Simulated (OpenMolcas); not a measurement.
# UHF/ANO-R1 (sfX2C, RICD fitting, scramble 0.25) run of BSiN2H5 (SMILES N[SiH]1BN1)

We compute an energy scan of BSiN2H5. 

The calculation is run with OpenMolcas 26.06.

2 further runs of the same task are left out: 2 set aside as unsound or not needed. Runs told in other sessions of the task aren't counted.

**1. Starting point**

BSiN2H5 has 9 atoms, charge 0, and is taken as a singlet. SMILES: `N[SiH]1BN1`. Geometry: relaxed at PBE0-D4/def2-TZVP. This is one conformer, not always the lowest.

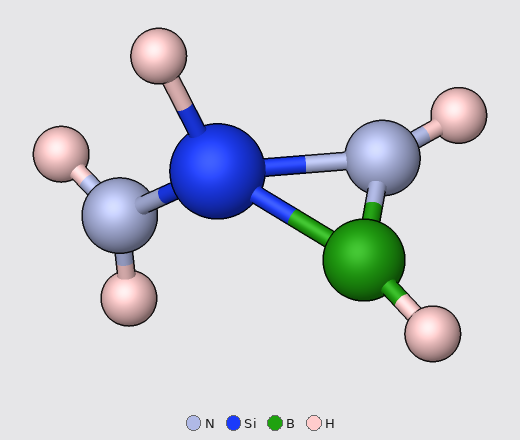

Viewed from a chosen angle; nitrogen light blue, silicon blue, boron green, hydrogen pink.

**2. The energy along one coordinate at UHF/ANO-R1 (sfX2C, RICD fitting, scramble 0.25)**

point1.xyz

```xyz
9
R = 3.017
N     -1.470969    -0.242672     0.228802
Si    -0.574269    -1.655272     0.541102
B     -1.067069    -3.456572     0.120802
N     -0.182669    -2.802372    -0.727798
H     -0.221300     2.503300     0.212900
H     -2.394969    -0.253472    -0.166698
H      0.608031    -1.209872     1.315802
H     -1.574469    -4.533172     0.125002
H      0.300831    -3.042372    -1.582298
```

calc.input

```
>>> EXPORT MOLCAS_PRINT=2
&GATEWAY
Coord = point1.xyz
Basis = ANO-R1
Group = NoSym
RICD
&SEWARD
&SCF
UHF
Scramble = 0.25
PrOrbitals = 0
>>> ForEach K in (1, 2, 3, 4, 5, 6, 7, 8, 9)
&GATEWAY
Coord = $CurrDir/point$K.xyz
Basis = ANO-R1
Group = NoSym
RICD
&SEWARD
&SCF
UHF
PrOrbitals = 0
FileOrb = $Project.UhfOrb
>>> EndDo
```

Run with:

```console
$ export MOLCAS_MEM=1860
$ pymolcas calc.input > calc.log
```

The program printed:

```text
--- Start Module: gateway ---
[...]
--- Stop Module: gateway /rc=_RC_ALL_IS_WELL_ ---
[...]
      Basis functions           85
[...]
       Convergence after  38 Iterations
[...]
::    Total SCF energy                               -426.0209872717
[...]
       Convergence after   2 Iterations
[...]
::    Total SCF energy                               -426.0209872719
[...]
--- Start Module: seward ---
[...]
--- Stop Module: seward /rc=_RC_ALL_IS_WELL_ ---
[...]
--- Start Module: scf ---
[...]
       Convergence after   9 Iterations
[...]
::    Total SCF energy                               -426.1625828147
[...]
      Total spin, S                                    -0.0000000000
[...]
      Total electronic charge=   38.000000
      Total            charge=   -0.000000
[...]
      Dipole Moment (debye):
      Origin of the operator (angstrom)=    0.1090    0.0408    0.1193
                   X=  9.3328E-02               Y=  1.2467E+00               Z= -1.3385E+00           Total=  1.8315E+00
      Quadrupole Moment (debye*angstrom):
[...]
--- Stop Module: scf /rc=_RC_ALL_IS_WELL_ ---
[...]
```

Run time: 63 s. Hardware: 1 thread of Arm Neoverse V2, shared host; peak memory 0.084 GiB.

The scan, from its lowest point:

| H5–N1 (Å) | energy (kJ/mol) |
| --- | --- |
| 3.017 | 396.7 |
| 2.413 | 403.0 |
| 2.011 | 404.9 |
| 1.709 | 362.1 |
| 1.458 | 238.2 |
| 1.257 | 105.1 |
| 1.106 | 24.4 |
| 1.006 | 0.0 |
| 0.905 | 24.9 |

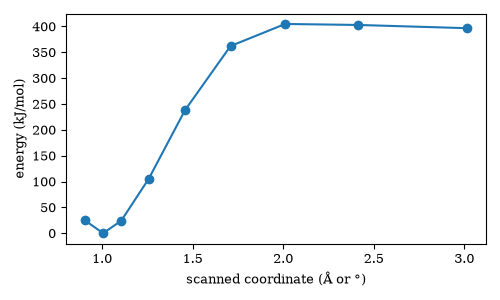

Energy along the scan.

**3. Results**

Level: UHF/ANO-R1 (sfX2C, RICD fitting, scramble 0.25).

| quantity | value |
| --- | --- |
| lowest energy of the scan | -426.17208 Eh |
